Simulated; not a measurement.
```xyz
10

Cu   -0.5340    0.8108   -0.4062
C    -1.1147   -0.4337    1.4504
Cu    0.5727   -0.9074    0.4784
C     1.1100    0.4486   -1.4624
H    -0.9051   -0.1561    2.4965
H    -1.8208   -1.2804    1.4545
H    -1.7525    0.4280    1.0812
H     0.8817    0.1829   -2.5082
H     1.7973    1.3111   -1.4701
H     1.7655   -0.4038   -1.1140
```

Geometry: PBE0-D4/def2-SVP.

Method: RKS PBE0-D4/def2-TZVP.

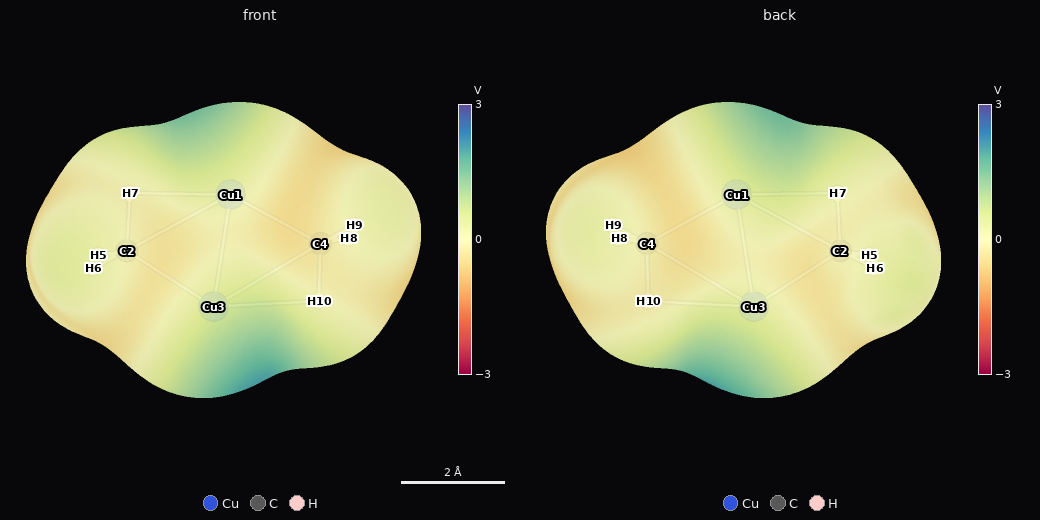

C2H6Cu2 ((CuMe)2 ring). The molecular electrostatic potential painted on the density surface at 0.002 e/bohr³, seen from the front and from behind; red is negative and blue positive.

**Which sites attract a positive test charge, and which a negative one?**

A positive charge is drawn to the negative regions and a negative charge to the positive ones. The most negative region (about −0.7 V) lies over C4, the most positive (about +2.0 V) over Cu3.

Time and hardware: the PBE0-D4/def2-TZVP single point behind this (10 atoms in its input) took 3.4 s of wall time on 4 threads of Arm Neoverse V2. The host was shared with other jobs. The program was a development build.
